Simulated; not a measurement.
# Nudged elastic band of C2H8B2ClN (part 1 of 2)

The run: nudged elastic band of C2H8B2ClN. Method and program: RKS PBE/def2-SVP.

The run did not end well. One setting was made poor on purpose. It belongs to a series of runs on one base structure; here: band between the two ends.

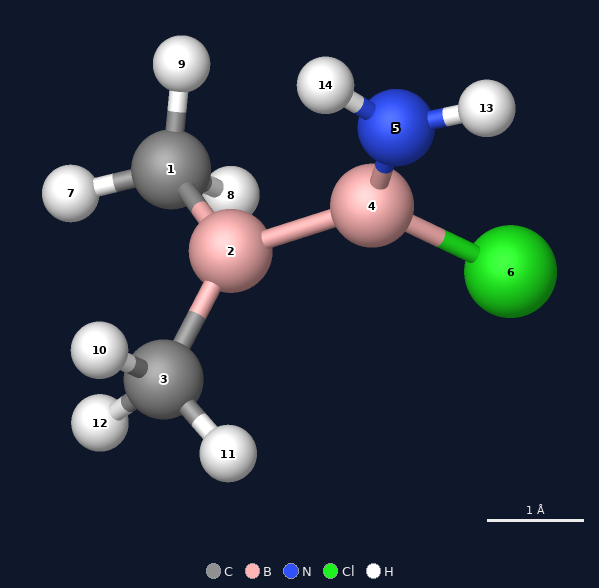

Fig. 1: The structure as given in the input (ball-and-stick view, seen at a tilt; atoms are numbered from 1 in the order of the input).

### Input file
```yaml
crystal:
  periodic: [false, false, false]
  atoms:
    - { symbol: C, position_ang: [-0.329565, 0.10478, 1.770602] }
    - { symbol: B, position_ang: [0.036626, -0.277182, 0.282582] }
    - { symbol: C, position_ang: [0.94845, -1.535091, 0.000984] }
    - { symbol: B, position_ang: [-0.632675, 0.601791, -1.017706] }
    - { symbol: "N", position_ang: [-0.146033, 1.722587, -1.70329] }
    - { symbol: Cl, position_ang: [-2.228588, -0.05916, -1.568746] }
    - { symbol: H, position_ang: [0.300054, -0.372869, 2.550392] }
    - { symbol: H, position_ang: [-1.364934, -0.294122, 1.909686] }
    - { symbol: H, position_ang: [-0.415067, 1.19349, 1.968394] }
    - { symbol: H, position_ang: [1.984517, -1.117136, -0.063656] }
    - { symbol: H, position_ang: [0.771087, -2.045131, -0.967307] }
    - { symbol: H, position_ang: [0.973374, -2.282417, 0.822138] }
    - { symbol: H, position_ang: [-0.648404, 2.154835, -2.481747] }
    - { symbol: H, position_ang: [0.738057, 2.176424, -1.473428] }
basis:
  gaussian: { orbitals: def2-SVP }
hamiltonian:
  xc: pbe
neb:
  order_check: false
  images: 7
  f_tol: 0.05
  max_iterations: 10
  final_atoms:
    - { symbol: C, position_ang: [-0.46987932, 0.03020376, 1.74199373] }
    - { symbol: B, position_ang: [0.12126353, -0.22813876, 0.30095676] }
    - { symbol: C, position_ang: [0.80917829, -1.6116302, -0.02426286] }
    - { symbol: B, position_ang: [0.11086597, 1.01984785, -0.86257949] }
    - { symbol: "N", position_ang: [-0.83579165, 1.33588423, -1.84551762] }
    - { symbol: Cl, position_ang: [1.57534116, 2.08365338, -0.77061354] }
    - { symbol: H, position_ang: [-0.05344618, -0.62127439, 2.53903436] }
    - { symbol: H, position_ang: [-1.54972254, -0.24882251, 1.65123206] }
    - { symbol: H, position_ang: [-0.46199945, 1.08680534, 2.07646201] }
    - { symbol: H, position_ang: [1.90301656, -1.39975949, 0.06163975] }
    - { symbol: H, position_ang: [0.66950154, -1.97333835, -1.0634601] }
    - { symbol: H, position_ang: [0.58950403, -2.42921573, 0.69346646] }
    - { symbol: H, position_ang: [-1.69107656, 0.79864944, -1.98649577] }
    - { symbol: H, position_ang: [-0.72985638, 2.12793442, -2.48295775] }
  initial_path:
    images:
      - { positions_ang: [[-0.329565, 0.10478, 1.770602], [0.036626, -0.277182, 0.282582], [0.94845, -1.535091, 0.000984], [-0.632675, 0.601791, -1.017706], [-0.146033, 1.722587, -1.70329], [-2.228588, -0.05916, -1.568746], [0.300054, -0.372869, 2.550392], [-1.364934, -0.294122, 1.909686], [-0.415067, 1.19349, 1.968394], [1.984517, -1.117136, -0.063656], [0.771087, -2.045131, -0.967307], [0.973374, -2.282417, 0.822138], [-0.648404, 2.154835, -2.481747], [0.738057, 2.176424, -1.473428]] }
      - { positions_ang: [[-0.41199777, -0.00311837, 1.77853712], [0.01655355, -0.24826909, 0.29826756], [0.99845778, -1.42512975, -0.0183207], [-0.6124358, 0.69342378, -0.9507615], [-0.11106583, 1.56432712, -1.81466499], [-2.18109826, 0.47249571, -1.24727645], [0.1813778, -0.54592986, 2.51070167], [-1.45845573, -0.35237548, 1.85066542], [-0.46435343, 1.07217646, 2.06674679], [2.00490287, -0.95545081, -0.11905201], [0.8013456, -1.95956543, -0.95731931], [1.09632241, -2.1549172, 0.81370009], [-0.60766735, 1.72864875, -2.55568706], [0.73501314, 2.08448319, -1.62663863]] }
      - { positions_ang: [[-0.49443054, -0.11101674, 1.78647224], [-0.00351889, -0.21935619, 0.31395313], [1.04846556, -1.31516851, -0.03762539], [-0.5921966, 0.78505655, -0.88381701], [-0.07609865, 1.40606724, -1.92603998], [-2.13360852, 1.00415141, -0.9258069], [0.0627016, -0.71899072, 2.47101134], [-1.55197747, -0.41062897, 1.79164483], [-0.51363987, 0.95086292, 2.16509957], [2.02528874, -0.79376563, -0.17444801], [0.83160421, -1.87399985, -0.94733162], [1.21927082, -2.0274174, 0.80526219], [-0.56693069, 1.30246251, -2.62962712], [0.73196929, 1.99254237, -1.77984926]] }
      - { positions_ang: [[-0.57686331, -0.21891512, 1.79440736], [-0.02359134, -0.19044328, 0.32963869], [1.09847334, -1.20520726, -0.05693009], [-0.5719574, 0.87668933, -0.81687251], [-0.04113148, 1.24780737, -2.03741496], [-2.08611878, 1.53580712, -0.60433735], [-0.0559746, -0.89205159, 2.43132101], [-1.6454992, -0.46888245, 1.73262425], [-0.5629263, 0.82954938, 2.26345236], [2.04567461, -0.63208044, -0.22984402], [0.86186281, -1.78843428, -0.93734393], [1.34221924, -1.8999176, 0.79682428], [-0.52619404, 0.87627626, -2.70356718], [0.72892543, 1.90060156, -1.93305989]] }
      - { positions_ang: [[-0.65929608, -0.32681349, 1.80234248], [-0.04366378, -0.16153037, 0.34532425], [1.14848112, -1.09524601, -0.07623479], [-0.5517182, 0.96832211, -0.74992802], [-0.0061643, 1.08954749, -2.14878995], [-2.03862904, 2.06746282, -0.28286781], [-0.1746508, -1.06511245, 2.39163068], [-1.73902094, -0.52713593, 1.67360366], [-0.61221273, 0.70823584, 2.36180515], [2.06606048, -0.47039526, -0.28524003], [0.89212142, -1.70286871, -0.92735625], [1.46516765, -1.7724178, 0.78838638], [-0.48545738, 0.45009002, -2.77750723], [0.72588157, 1.80866074, -2.08627053]] }
      - { positions_ang: [[-0.61194189, -0.23755918, 1.78725529], [-0.00243195, -0.17818247, 0.33423238], [1.06365542, -1.22434206, -0.06324181], [-0.38607216, 0.98120355, -0.77809088], [-0.21357114, 1.15113167, -2.07297187], [-1.13513649, 2.07151046, -0.40480424], [-0.14434964, -0.95415293, 2.4284816], [-1.69169634, -0.45755758, 1.66801076], [-0.57465941, 0.80287821, 2.29046936], [2.0252995, -0.70273631, -0.19852008], [0.83646645, -1.77048612, -0.96138221], [1.24625174, -1.93661728, 0.7646564], [-0.78686218, 0.53722987, -2.57975437], [0.36194708, 1.88847916, -2.18544233]] }
      - { positions_ang: [[-0.5645877, -0.14830486, 1.7721681], [0.03879987, -0.19483456, 0.32314051], [0.97882971, -1.35343811, -0.05024882], [-0.22042612, 0.99408498, -0.80625375], [-0.42097797, 1.21271586, -1.99715379], [-0.23164394, 2.0755581, -0.52674068], [-0.11404849, -0.84319342, 2.46533252], [-1.64437174, -0.38797922, 1.66241786], [-0.53710609, 0.89752059, 2.21913358], [1.98453852, -0.93507737, -0.11180014], [0.78081148, -1.83810353, -0.99540817], [1.02733584, -2.10081676, 0.74092642], [-1.08826697, 0.62436973, -2.3820015], [-0.00198741, 1.96829758, -2.28461414]] }
      - { positions_ang: [[-0.51723351, -0.05905055, 1.75708092], [0.0800317, -0.21148666, 0.31204863], [0.894004, -1.48253416, -0.03725584], [-0.05478008, 1.00696642, -0.83441662], [-0.62838481, 1.27430004, -1.92133571], [0.67184861, 2.07960574, -0.64867711], [-0.08374733, -0.73223391, 2.50218344], [-1.59704714, -0.31840087, 1.65682496], [-0.49955277, 0.99216296, 2.14779779], [1.94377754, -1.16741843, -0.02508019], [0.72515651, -1.90572094, -1.02943414], [0.80841994, -2.26501625, 0.71719644], [-1.38967176, 0.71150959, -2.18424864], [-0.36592189, 2.048116, -2.38378595]] }
      - { positions_ang: [[-0.46987932, 0.03020376, 1.74199373], [0.12126353, -0.22813876, 0.30095676], [0.80917829, -1.6116302, -0.02426286], [0.11086597, 1.01984785, -0.86257949], [-0.83579165, 1.33588423, -1.84551762], [1.57534116, 2.08365338, -0.77061354], [-0.05344618, -0.62127439, 2.53903436], [-1.54972254, -0.24882251, 1.65123206], [-0.46199945, 1.08680534, 2.07646201], [1.90301656, -1.39975949, 0.06163975], [0.66950154, -1.97333835, -1.0634601], [0.58950403, -2.42921573, 0.69346646], [-1.69107656, 0.79864944, -1.98649577], [-0.72985638, 2.12793442, -2.48295775]] }
```

Launch command:
```bash
dft run input.yaml --threads 2 --pin off --max-ram 3072MiB --backend cpu --events-out ev --progress --plain --runs-dir out
```

### Output
```
Engine: dft, x86_64-unknown-linux-gnu
Functional definition: PBE
  parameter kappa = 0.804
  parameter beta = 0.06672455060314922
  exchange = pbe_x(kappa = kappa, mu = beta*pi^2/3)
  correlation = pbe_c(beta = beta)
1455 factors; their error is unknown
mean field evaluation 1: about -17534.2024 eV, gradient 8.7e1 eV
mean field evaluation 2: about -17500.8648 eV, gradient 1.4e2 eV
mean field evaluation 4: about -17551.9279 eV, gradient 1.2e1 eV
mean field evaluation 8: about -17552.2524 eV, gradient 1.3e-1 eV
mean field evaluation 16: about -17552.1935 eV, gradient 5.0e-4 eV
mean field -17552.19351055 eV, -645.0312142087 hartree, gradient 2.8e-5 eV, S^2 0.000000; 0 other end points of the search recorded, 0 dependent functions left out
the calculation of the forces begins
reference -17552.19354888 eV, -645.0312156174 hartree; 27, 27 occupied and 101, 101 virtual orbitals, 1455 factors
1455 factors; their error is unknown
mean field evaluation 32: about -17552.1935 eV, gradient 2.6e-3 eV
mean field -17552.19353025 eV, -645.0312149327 hartree, gradient 2.8e-5 eV, S^2 0.000000; 0 other end points of the search recorded, 0 dependent functions left out
[... from here on the field's lines of each further geometry are left out, up to the last ...]
NEB iter   1: max|band force component| = 9.193e1 eV/Å  barrier→ = 24.7025 eV  barrier← = 24.7025 eV  Δτ_max = 0.1993 Å  (258 SCF iters)
NEB iter   2: max|band force component| = 2.722e1 eV/Å  barrier→ = 7.0602 eV  barrier← = 7.0603 eV  Δτ_max = 0.1993 Å  (234 SCF iters)
NEB iter   3: max|band force component| = 1.529e1 eV/Å  barrier→ = 3.2329 eV  barrier← = 3.2329 eV  Δτ_max = 0.1995 Å  (227 SCF iters)
NEB iter   4: max|band force component| = 6.377e0 eV/Å  barrier→ = 1.1328 eV  barrier← = 1.1328 eV  Δτ_max = 0.2000 Å  (229 SCF iters)
NEB iter   5: max|band force component| = 2.624e0 eV/Å  barrier→ = 0.9605 eV  barrier← = 0.9605 eV  Δτ_max = 0.2000 Å  (217 SCF iters)
NEB iter   6: max|band force component| = 9.458e-1 eV/Å  barrier→ = 0.7975 eV  barrier← = 0.7975 eV  Δτ_max = 0.1980 Å  (213 SCF iters)
NEB iter   7: max|band force component| = 7.139e-1 eV/Å  barrier→ = 0.8676 eV  barrier← = 0.8676 eV  Δτ_max = 0.1980 Å  (204 SCF iters)
NEB iter   8: max|band force component| = 5.324e-1 eV/Å  barrier→ = 0.8111 eV  barrier← = 0.8111 eV  Δτ_max = 0.1776 Å  (203 SCF iters)
NEB iter   9: max|band force component| = 6.666e-1 eV/Å  barrier→ = 0.7051 eV  barrier← = 0.7052 eV  CI = image 3  Δτ_max = 0.1991 Å  (203 SCF iters)
the calculation of the forces begins
reference -17552.15428617 eV, -645.0297727392 hartree; 27, 27 occupied and 101, 101 virtual orbitals, 1455 factors
these checks for a lower state are left out or cut short: starts, cluster_reference, orbital_swaps, neighbouring_geometries, increment
1455 factors; their error is unknown
mean field -17552.18291942 eV, -645.0308249918 hartree, gradient 2.5e-5 eV, S^2 0.000000; 0 other end points of the search recorded, 0 dependent functions left out
the calculation of the forces begins
reference -17552.18295691 eV, -645.0308263694 hartree; 27, 27 occupied and 101, 101 virtual orbitals, 1455 factors
NEB iter  10: max|band force component| = 5.127e-1 eV/Å  barrier→ = 1.0231 eV  barrier← = 1.0231 eV  CI = image 3  Δτ_max = 0.1966 Å  (209 SCF iters)
```

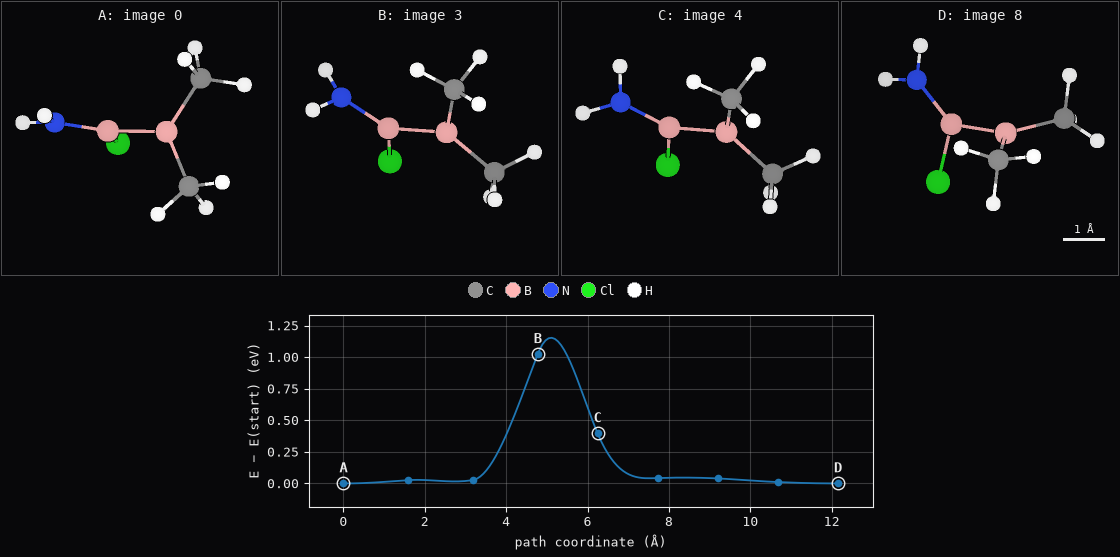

Fig. 2: Images of the last band (counted from 0; ball-and-stick, seen at a tilt) above the energy along the path; the line is a cubic interpolation that uses the forces. The highest image is number 3, 1.023 eV above the start and 1.023 eV above the end (the climbing image); start and end have the same energy. The path is 12.15 Å long. The band had not converged after 10 iterations.

The PBE/def2-SVP path search behind this (14 atoms in its input) lasted 1.7 min of wall time on 2 threads of Intel Xeon 6975P-C (Granite Rapids). The host was shared, and the program was a development build.
